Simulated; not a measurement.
# AsPb3N (built on the sites of a database entry of Ca3SbN): following an unstable mode

Which phase does AsPb3N (built on the sites of a database entry of Ca3SbN) fall into along its unstable mode, and how much energy does it gain?

Calculated with an electronic-structure code; DFT r2SCAN, scalar-relativistic, plane waves, PAW.

The structure was built from a prototype and need not be the compound's stable phase.

## Step 1: The structure

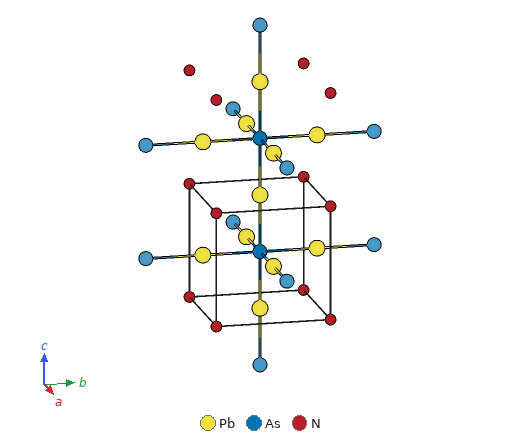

The starting structure, seen slightly off an axis (lead yellow, arsenic blue, nitrogen red). 1×1×2 cells are drawn. Some periodic images of atoms are drawn too.

## Step 2: Modes at Γ

The cell comes from relaxations at this level that are not shown. The zone centre is the only wavevector solved here; it holds the modes that light can see, as far as symmetry allows. No field response is asked, since the mesh shows no gap.

Input file input.yaml:

```yaml
crystal:
  lattice:
    - [5.4998917883, 0.0, 0.0]
    - [0.0, 5.4998917883, 0.0]
    - [0.0, 0.0, 5.4998917883]
  atoms:
    - { symbol: Pb, position: [0.0, 0.5, 0.5] }
    - { symbol: Pb, position: [0.5, 0.0, 0.5] }
    - { symbol: Pb, position: [0.5, 0.5, 0.0] }
    - { symbol: As, position: [0.5, 0.5, 0.5] }
    - { symbol: "N", position: [0.0, 0.0, 0.0] }
kpoints:
  mp_grid: { grid: [8, 8, 8] }
hamiltonian:
  xc: r2scan
scf:
  occupations: { method: methfessel_paxton, width: 0.2 }
output:
  eigenvalues: true
phonons:
  method: dfpt
```

The run is started by

```sh
> dft run input.yaml --threads 4 --pin off --max-ram 14336MiB --backend cpu --events-out ev --progress --plain --runs-dir out
```

Numbers of over 12 decimals in the logs are rounded to 6 here.

Output:

```text
Engine: dft, aarch64-unknown-linux-gnu
Pseudopotentials: kind: paw
Pseudopotential: Pb, paw, valence charge 14, recommended cutoff 500 eV (meta_gga), Pb.paw
Pseudopotential: As, paw, valence charge 15, recommended cutoff 500 eV (meta_gga), As.paw
Pseudopotential: N, paw, valence charge 5, recommended cutoff 500 eV (meta_gga), N.paw
Functional definition: r2SCAN
  parameter k0 = 0.174
  parameter k1 = 0.065
  parameter a1 = 4.9479
  exchange = r2scan_x(k0 = k0, k1 = k1, a1 = a1)
  correlation = r2scan_c
Crystal: 5 atoms, lattice volume = 166.365 Å³
Basis set: ecut = 500 eV, 4169 PW (Γ), exchange–correlation on 225×225×225 points (125 copies of the dense FFT grid, shifted against one another)
Bands: 38, of which v1, the nominal top of the filled ones, is band 31 counted from 1 (30 counted from 0)
Symmetry: 48 space group operations
k-points: 170 of 512 (irreducible under 2 space group operations, time reversal used)
Non-local potential: Pb, projectors of the file, l = 0: 2, l = 1: 2, l = 2: 2, l = 3: 2
Non-local potential: As, projectors of the file, l = 0: 2, l = 1: 2, l = 2: 3, l = 3: 1
Non-local potential: N, projectors of the file, l = 0: 2, l = 1: 2, l = 2: 1
PAW form: soft (Blöchl's): semilocal exchange-correlation on the pseudo side does not see the compensation charge
PAW frozen core: Pb, regenerated for the run's functional (the file was generated under x = pbe(κ = 0.804, μ = 0.219515), c = pbe(β = 0.066725))
PAW frozen core: As, regenerated for the run's functional (the file was generated under x = pbe(κ = 0.804, μ = 0.219515), c = pbe(β = 0.066725))
PAW frozen core: N, regenerated for the run's functional (the file was generated under x = pbe(κ = 0.804, μ = 0.219515), c = pbe(β = 0.066725))
PAW one-centre angular grid: Pb, 590 points (default); XC on 160 Gauss nodes
PAW one-centre angular grid: As, 590 points (default); XC on 160 Gauss nodes
PAW one-centre angular grid: N, 302 points (default); XC on 160 Gauss nodes
Initial density: superposition of atomic densities (neutral atoms: chi_scale 0, normalization atom), corrected by the library's trained network
Initial wavefunctions: pseudopotential atomic-orbital guess
Functional: x = r2scan, c = r2scan; τ floored in thin density (d = 2e-4 eV/Å³)
SCF iter   1: F=—  HF=-41004.118388 eV  |F-HF|=—  |Δ(HF+E_count)|=         —  Δρ=1.51e-2  dr2=9.98e-1  dr2_τ=4.09e-2  ethr=1.77e-3  ⟨swp⟩=9.0  Hψ=32090  notcnv=0
preconditioner: auto → Kerker (q_TF=auto, 2.314 Å⁻¹)  [metal: Δε(μ)=0.095 eV  Ē_g=14.713 eV  σ=0.200 eV  W_gap=0.36  n_scr=32 (ndim 8)  ℏωp=20.8 eV  f_vac=0.008  D(μ)=2.00/eV (n_scr^D=6)]
SCF iter   2: F=—  HF=-41004.232166 eV  |F-HF|=—  |Δ(HF+E_count)|=   1.14e-1  S|Δr|=    0.00e0  Δρ=2.95e-2  dr2=2.64e0  dr2_τ=2.57e-1  ethr=1.61e-3  ⟨swp⟩=2.1  Hψ=10415  notcnv=0  defer=43  recentre
SCF iter   3: F=—  HF=-41004.084316 eV  |F-HF|=—  |Δ(HF+E_count)|=   1.48e-1  S|Δr|=    0.00e0  Δρ=4.64e-3  dr2=9.37e-2  dr2_τ=3.62e-4  ethr=1.61e-3  ⟨swp⟩=2.0  Hψ=8747  notcnv=0  defer=43
SCF iter   4: F=—  HF=-41004.076525 eV  |F-HF|=—  |Δ(HF+E_count)|=   7.79e-3  S|Δr|=    0.00e0  Δρ=2.27e-3  dr2=2.97e-2  dr2_τ=1.11e-3  ethr=1.51e-4  ⟨swp⟩=1.0  Hψ=7504  notcnv=0  defer=17
SCF iter   5: F=—  HF=-41004.075258 eV  |F-HF|=—  |Δ(HF+E_count)|=   1.27e-3  S|Δr|=    0.00e0  Δρ=8.29e-4  dr2=1.19e-3  dr2_τ=8.52e-5  ethr=4.79e-5  ⟨swp⟩=1.1  Hψ=6367  notcnv=0  defer=17
SCF iter   6: F=—  HF=-41004.075571 eV  |F-HF|=—  |Δ(HF+E_count)|=   3.13e-4  S|Δr|=    0.00e0  Δρ=3.22e-4  dr2=3.75e-4  dr2_τ=2.07e-5  ethr=1.92e-6  ⟨swp⟩=2.0  Hψ=8079  notcnv=0  defer=17
SCF iter   7: F=—  HF=-41004.075589 eV  |F-HF|=—  |Δ(HF+E_count)|=   1.83e-5  S|Δr|=    0.00e0  Δρ=8.08e-5  dr2=2.11e-5  dr2_τ=1.34e-6  ethr=6.05e-7  ⟨swp⟩=2.0  Hψ=10763  notcnv=0  defer=17
SCF iter   8: F=—  HF=-41004.075597 eV  |F-HF|=—  |Δ(HF+E_count)|=   8.22e-6  S|Δr|=    0.00e0  Δρ=4.46e-5  dr2=5.30e-6  dr2_τ=1.04e-7  ethr=3.41e-8  ⟨swp⟩=2.0  Hψ=11636  notcnv=0  defer=17
SCF iter   9: F=—  HF=-41004.075566 eV  |F-HF|=—  |Δ(HF+E_count)|=   3.12e-5  S|Δr|=    0.00e0  Δρ=1.10e-5  dr2=3.67e-7  dr2_τ=6.15e-9  ethr=8.55e-9  ⟨swp⟩=2.0  Hψ=8052  notcnv=0  defer=20
SCF iter  10: F=—  HF=-41004.075566 eV  |F-HF|=—  |Δ(HF+E_count)|=   7.42e-9  S|Δr|=    0.00e0  Δρ=2.82e-6  dr2=2.42e-8  dr2_τ=4.39e-10  ethr=5.92e-10  ⟨swp⟩=3.0  Hψ=12103  notcnv=0  defer=20
SCF iter  11: F=—  HF=-41004.075566 eV  |F-HF|=—  |Δ(HF+E_count)|=   2.27e-8  S|Δr|=    0.00e0  Δρ=1.08e-6  dr2=2.42e-9  dr2_τ=3.30e-11  ethr=3.90e-11  ⟨swp⟩=2.0  Hψ=10412  notcnv=0  defer=20
SCF iter  12: F=—  HF=-41004.075566 eV  |F-HF|=—  |Δ(HF+E_count)|=   2.48e-9  S|Δr|=    0.00e0  Δρ=4.51e-7  dr2=5.18e-10  dr2_τ=1.70e-11  ethr=3.90e-12  ⟨swp⟩=2.9  Hψ=12550  notcnv=0  defer=20
SCF iter  13: F=—  HF=-41004.075566 eV  |F-HF|=—  |Δ(HF+E_count)|=  2.62e-10  S|Δr|=    0.00e0  Δρ=1.68e-7  dr2=5.43e-11  dr2_τ=3.72e-12  ethr=1.00e-12  ⟨swp⟩=2.0  Hψ=8118  notcnv=0  defer=20
SCF iter  14: F=—  HF=-41004.075566 eV  |F-HF|=—  |Δ(HF+E_count)|=  7.28e-12  S|Δr|=    0.00e0  Δρ=6.74e-8  dr2=1.77e-11  dr2_τ=1.03e-12  ethr=1.00e-12  ⟨swp⟩=10.6  Hψ=34809  notcnv=0
SCF iter  15: F=-41004.075566 eV  HF=-41004.075566 eV  |F-HF|=2.18e-11  |Δ(HF+E_count)|=  2.18e-11  S|Δr|=    0.00e0  Δρ=2.42e-8  dr2=2.17e-12  dr2_τ=9.14e-15  ethr=1.00e-12  ⟨swp⟩=5.0  Hψ=23923  notcnv=0
SCF 1 converged in 15 iterations: F = -41004.075566 eV  dr2 = 2.17e-12
  greatest PAW one-centre occupation: 0.999 electrons in one spin orbital (limit 2), on the As atom at site 3 (counted from 0), in its partial waves of l = 2
DFPT response loops at Γ: preconditioner auto → Kerker (q_TF=auto, 2.314 Å⁻¹) (partly filled bands, converged f_vac=0.010); β = 1.00, the filter's whole step (`scf.mixing.beta` (0.50) is not read by the response loops under this deck's `scf.mixing.preconditioner`; to damp them name `kerker` or `kerker_dos`, under which they read `scf.mixing.beta`, and type it under 1.00, their step now; both keys bind the ground state too); Broyden in place of MSR1
SCF converged after 15 iterations
Stability not checked: this state was not tested for a lower state beside it, because cold or Methfessel-Paxton smearing, or corrected tetrahedra, fill the levels in a way that the test cannot read (fill_not_monotonic; see scf.lower_state_search)
Free energy (F): -41004.075566 eV
Harris-Foulkes:  -41004.075566 eV  (|F-HF|=2.18e-11)
Internal energy: -41004.083874 eV  (E = F + TS)
E sigma→0 (E₀):  -41004.077643 eV
Entropy (-TS):   0.008308 eV (1.662 meV/atom)
Fermi energy:    6.086814 eV
--- Per-component energies (eV) ---
  E_band       = -640.663085
  E_kinetic    = 1082.010481
  E_local      = -6916.267079  (includes V_loc(G=0)·N_el)
  E_nonlocal   = 427.460637
  E_hartree    = 3070.364762
  E_xc         = -751.812459
  E_vxc        = -596.202504  (∫ρ·V_xc dr)
  E_paw        = -33271.931288  (= ΣΔE_a)
  E_vpaw       = -820.604167  (= ΣTr[D̂ρ^β])
  E_aug_tail   = 0.000061  (compensation charges beyond the density's cutoff)
  E_vtau       = 42.209973  (kinetic-family band-sum trace: ∫τ·v_τ [+ j·A + Jᵃ·Aᵃ] dr)
  E_ewald      = -4645.318523
  E_core_change = 1.409535  (= ΣΔE_core)
  E_smearing   = 0.008308  (= −TS)
  E_closure    = -0.000000  (closes the sum)
  Σ components = -41004.075566   (vs F -41004.075566, Δ=0.00e0)
--- Band table (eV; the first three rows and the last of 170) ---
  k-point 0: bands = [... 27 lower, 1.2339, 5.6661, 5.6661, 5.6661, 8.0921, 8.0921, 8.0921, 8.5880, ... 3 higher]
  k-point 1: bands = [... 27 lower, 2.0172, 5.6546, 5.6546, 5.7160, 7.9219, 7.9402, 7.9402, 8.3528, ... 3 higher]
  k-point 2: bands = [... 27 lower, 3.4574, 5.6055, 5.6055, 5.8623, 7.5774, 7.6314, 7.6314, 7.8647, ... 3 higher]
  k-point 169: bands = [... 27 lower, 3.9784, 6.8869, 6.8869, 6.8869, 7.0435, 7.0435, 7.0435, 8.4046, ... 3 higher]
--- Phonons (Γ-DFPT): 4 representative perturbations + reference, on 170 of 512 k-points (Σ response iterations 38) ---
  k mesh reduced under 2 symmetry operations, with k and −k counted as one. Each operation leaves every solved perturbation unchanged. A smaller set is not considered because the functional reads the kinetic-energy density
  ASR residual: 2.937e-4 → 0.000e0 eV/Å²; symmetrization residual: 2.414e-5 eV/Å²
  ASR residual per site (eV/Å²): 1.28e-5 1.28e-5 1.28e-5 6.81e-5 2.94e-4
  Γ frequencies (cm⁻¹): -199.80 -199.80 -199.80 -50.19 -50.19 -50.19 -42.77 -42.77 -42.77 0.00 0.00 0.00 179.18 179.18 179.18
  non-analytic LO–TO correction: not included (Born effective charges unavailable; polar crystals: no LO–TO splitting at Γ)
```

Wall time 17 min (4 threads of Arm Neoverse V1, shared host); peak memory 6.4 GiB; 68 min of CPU time.

Reading the cycles: dr2 is the Hartree energy of the density residual (eV), the measure of convergence; HF is the Harris–Foulkes estimate of the energy, which meets the free energy F at convergence.

This step gave:

```yaml
volume_per_atom: 33.27 Å³
gap_on_the_k_mesh: 0 eV
sum_rule_residual_before_enforcement: 2.94e-4 eV/Å²
point_group: m-3m
highest_optical_mode_at_the_zone_centre_no_lo_to_term: 179.2 cm⁻¹
lowest_optical_zone_centre_mode: -199.8 cm⁻¹
```

Patterns of degenerate modes are one choice out of their space. Modes at Γ, with each element's share of the kinetic energy (negative means imaginary):

```
mode  frequency (cm⁻¹)  symmetry  Pb %  As %  N %
   1            -199.8       T1u     6     0   93
   2            -199.8       T1u     6     0   93
   3            -199.8       T1u     6     0   93
   4             -50.2       T2u   100     0    0
   5             -50.2       T2u   100     0    0
   6             -50.2       T2u   100     0    0
   7             -42.8       T1u    67    28    5
   8             -42.8       T1u    67    28    5
   9             -42.8       T1u    67    28    5
  10               0.0  acoustic    87    11    2
  11               0.0  acoustic    87    11    2
  12               0.0  acoustic    87    11    2
  13             179.2       T1u    39    61    0
  14             179.2       T1u    39    61    0
  15             179.2       T1u    39    61    0
```

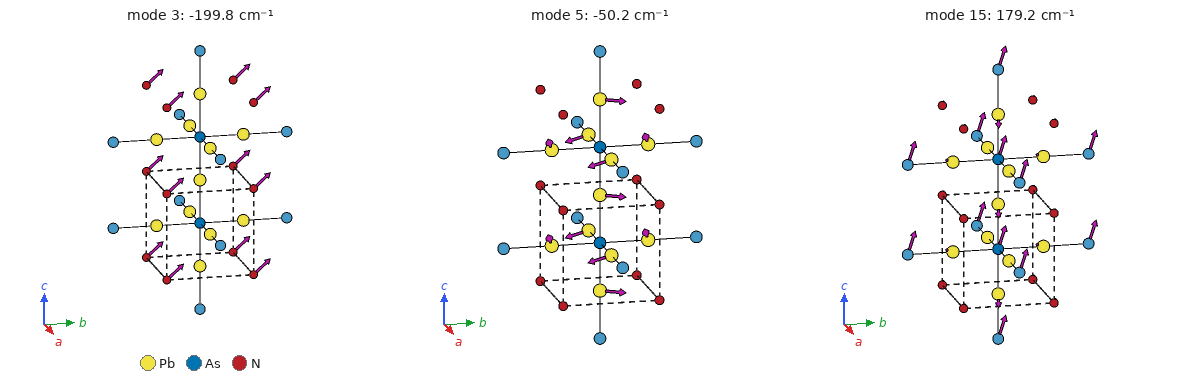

Displacement patterns of modes 3, 5 and 15 at Γ; arrows are exaggerated. 1×1×2 cells are drawn. Some periodic images of atoms are drawn too.

Before it was imposed, the acoustic sum rule was missed by 2.9e-4 eV/Å². Small misses are needed for a sound result but don't prove that mesh and cutoff are converged. The lowest optical mode is imaginary, 199.8i cm⁻¹, so the energy falls along it.

## Step 3: The mode frozen in, largest atomic shift 0 Å

The mode followed lies at Γ with frequency 199.8i cm⁻¹ and is 3-fold degenerate, the softest among the wavevectors solved. At small amplitude the distorted cell has space group no. 99 by a symmetry search on the positions. The undistorted cell that holds it gives the zero of energy on the same k mesh.

Changes to input.yaml since step 2:

```diff
@@ -18,4 +18,4 @@
 output:
+  forces: true
+  stress: true
   eigenvalues: true
-phonons:
-  method: dfpt
```

Output:

```text
[...]
Crystal: 5 atoms, lattice volume = 166.365 Å³
Basis set: ecut = 500 eV, 4169 PW (Γ), exchange–correlation on 180×180×180 points (64 copies of the dense FFT grid, shifted against one another)
Bands: 38, of which v1, the nominal top of the filled ones, is band 31 counted from 1 (30 counted from 0)
Symmetry: 48 space group operations
[...]
k-points: 35 of 512
[...]
k-point 0: bands = [... 27 lower, 1.2339, 5.6662, 5.6662, 5.6662, 8.0922, 8.0922, 8.0922, 8.5881, ... 3 higher]
  k-point 1: bands = [... 27 lower, 2.0173, 5.6546, 5.6546, 5.7160, 7.9219, 7.9402, 7.9402, 8.3529, ... 3 higher]
  k-point 2: bands = [... 27 lower, 3.4575, 5.6055, 5.6055, 5.8623, 7.5775, 7.6314, 7.6314, 7.8647, ... 3 higher]
  k-point 34: bands = [... 27 lower, 3.9785, 6.8870, 6.8870, 6.8870, 7.0435, 7.0435, 7.0435, 8.4046, ... 3 higher]
[key lines of the parts left out:]
SCF converged after 10 iterations
Free energy (F): -41004.075567 eV
Fermi energy:    6.086852 eV
P = ⅓ Tr σ = 0.0015 GPa (0.015 kbar)
```

The job ended after 9.5 s (4 threads; peak memory 0.96 GiB; 37 s of CPU time).

This step gave:

```yaml
pressure: 0.001487 GPa
energy_from_the_undistorted_cell: 0 meV/atom
```

The run ends at a pressure of 0.00 GPa.

## Step 4: The mode frozen in, largest atomic shift 0.6 Å

The atoms are moved along the unstable eigenvector, the largest shift by 0.6 Å, with the cell fixed.

input.yaml, the sections that differ from step 3:

```yaml
crystal:
  lattice:
    - [5.4998917883, 0.0, 0.0]
    - [0.0, 5.4998917883, 0.0]
    - [0.0, 0.0, 5.4998917883]
  atoms:
    - { symbol: Pb, position: [0.0, 0.5050428313, 0.5] }
    - { symbol: Pb, position: [0.5, -0.0018183174, 0.5] }
    - { symbol: Pb, position: [0.5, 0.5050428313, 0.0] }
    - { symbol: As, position: [0.5, 0.4975317195, 0.5] }
    - { symbol: "N", position: [0.0, -0.1090930555, 0.0] }
# kpoints, hamiltonian, scf, output: as in step 3
```

Output:

```text
[...]
Crystal: 5 atoms, lattice volume = 166.365 Å³
Basis set: ecut = 500 eV, 4169 PW (Γ), exchange–correlation on 180×180×180 points (64 copies of the dense FFT grid, shifted against one another)
Bands: 38, of which v1, the nominal top of the filled ones, is band 31 counted from 1 (30 counted from 0)
Symmetry: 8 space group operations
[...]
k-point 0: bands = [... 27 lower, 1.2773, 5.5925, 5.5925, 5.7454, 8.0750, 8.0750, 8.1081, 8.4406, ... 3 higher]
  k-point 1: bands = [... 27 lower, 2.0617, 5.5673, 5.6359, 5.7243, 7.8725, 7.9497, 7.9949, 8.3893, ... 3 higher]
  k-point 2: bands = [... 27 lower, 3.4942, 5.4864, 5.6205, 5.8057, 7.4069, 7.6662, 7.8115, 8.1578, ... 3 higher]
  k-point 74: bands = [... 27 lower, 4.0456, 6.8114, 6.8114, 7.0498, 7.0653, 7.1570, 7.1570, 8.4413, ... 3 higher]
[key lines of the parts left out:]
SCF converged after 8 iterations
Free energy (F): -41004.452748 eV
Fermi energy:    6.160410 eV
P = ⅓ Tr σ = -0.0204 GPa (-0.204 kbar)
```

Run time: 27 s. Hardware: 4 threads; peak memory 1 GiB; 1.8 min of CPU time.

Numbers from this step:

| Item | Value |
| --- | --- |
| pressure | -0.02044 GPa |
| energy from the undistorted cell | -75.55 meV/atom |

The energy, extrapolated to zero smearing, is -75.55 meV/atom against the undistorted cell.

The run ends at a pressure of -0.02 GPa, with forces up to 1.1 eV/Å.

## Step 5: Energy along the mode, all amplitudes (two of the runs are shown above)

An imaginary frequency means negative curvature, so the energy should fall and then rise again as anharmonic terms take over.

This step gave:

| Quantity | Value |
| --- | --- |
| depth at the lowest point sampled | 75.55 meV/atom |
| largest atomic shift at that point | 0.6 Å |

Energy from the parent against largest atomic shift:

```
largest atomic shift (Å)  energy from the parent (meV/atom)
                   0.000                                  0
                   0.040                             -0.351
                   0.080                              -1.41
                   0.140                              -4.30
                   0.220                              -10.6
                   0.320                              -22.4
                   0.450                              -43.7
                   0.600                              -75.5
```

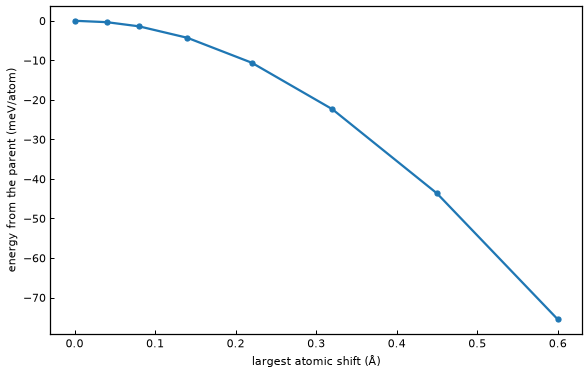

Energy from the parent against largest atomic shift.

Displacement at unit largest shift by atom:

```
atom  x (Å)  y (Å)  z (Å)  size
 Pb1   0.00   0.05   0.00  0.05
 Pb2   0.00  -0.02   0.00  0.02
 Pb3   0.00   0.05   0.00  0.05
 As4   0.00  -0.02   0.00  0.02
  N5   0.00  -1.00   0.00  1.00
```

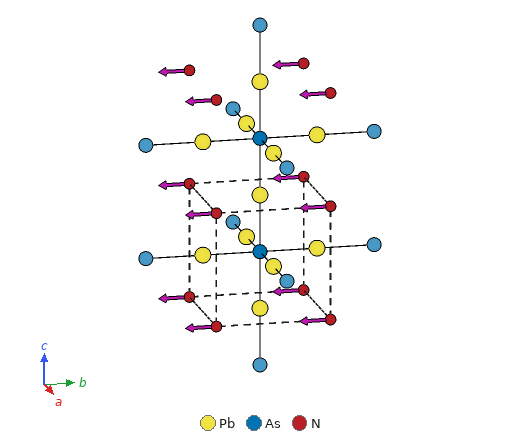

Displacement at unit largest shift as arrows, the longest 1 Å. 1×1×2 cells are drawn. Some periodic images of atoms are drawn too.

The lowest of the steps tried is the last one, at 0.6 Å, 75.5 meV/atom below the parent; the bottom of the well need not coincide with a step.

[end of part 1 of 3]

[Logs are printed without paths, hosts, clocks, repeated set-up lines and the standing remarks that a program may print on its own settings, such as how far it seeks lower states.]

[Hosts, paths, dates, database ids (printed as entryN), source tags and the programs' standing remarks are cut or masked in the printed files.]
